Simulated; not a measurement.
Pb₂As: single-point calculation

System: Pb₂As (Fm-3m, 3 atoms in the cell).
Method: DFT, PBE, plane waves, PAW.

The structure was made by a generator, so it may or may not be a known phase.

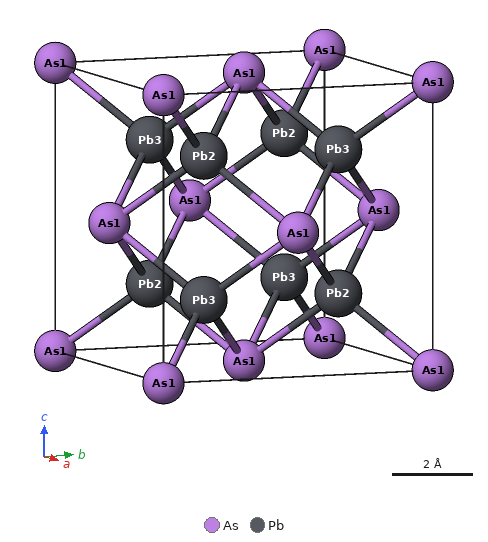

Fig. 1: The input geometry (ball-and-stick view of the cell 4 times as large as that of the calculation, set on its symmetry axes, seen slightly off an axis; atoms are numbered from 1 in the order of the input). Near neighbours in the crystal (not all of them lie inside the picture): As has 8 Pb at 3.15 Å; Pb has 4 As at 3.15 Å.

**Input file**
```yaml
crystal:
  lattice:
    - [0.0, 3.6389208046, 3.6389208046]
    - [3.6389208046, 0.0, 3.6389208046]
    - [3.6389208046, 3.6389208046, 0.0]
  atoms:
    - { symbol: As, position: [0.0, 0.0, 0.0] }
    - { symbol: Pb, position: [0.25, 0.25, 0.25] }
    - { symbol: Pb, position: [0.75, 0.75, 0.75] }
basis:
  ecutwfc: 420
kpoints:
  mp_grid: { grid: [0, 12, 12] }
hamiltonian:
  xc: pbe
scf:
  occupations: { method: gaussian, width: 0.1 }
  max_iter: 50
output:
  forces: true
  eigenvalues: true
  stress: true
```

Launch command:
```bash
dft run input.yaml --threads 1 --pin off --max-ram 2048MiB --backend cpu --events-out ev --progress --plain --runs-dir out
```

**The program's output**
```
Error: invalid value for `kpoints.mp_grid.grid`: each dimension must be in 1..=255
```

**Outcome**

| quantity | value |
| --- | --- |
| outcome | refused by the program |
| space group (tolerance 0.01 Å) | Fm-3m (225) |
| hardware | 1 thread of Arm Neoverse V1, 24 GiB of memory available, shared host |

**What went wrong**

A setting was made wrong on purpose: a mesh with a zero or a mesh and a spacing (`kpoints.mp_grid.grid`). The program refused the input: “invalid value for `kpoints.mp_grid.grid`: each dimension must be in 1..=255”

The run behind this (3 atoms in its input) lasted 0.07 s of wall time on one thread of Arm Neoverse V1. The machine was shared, so the time is rough. The program was a development build.
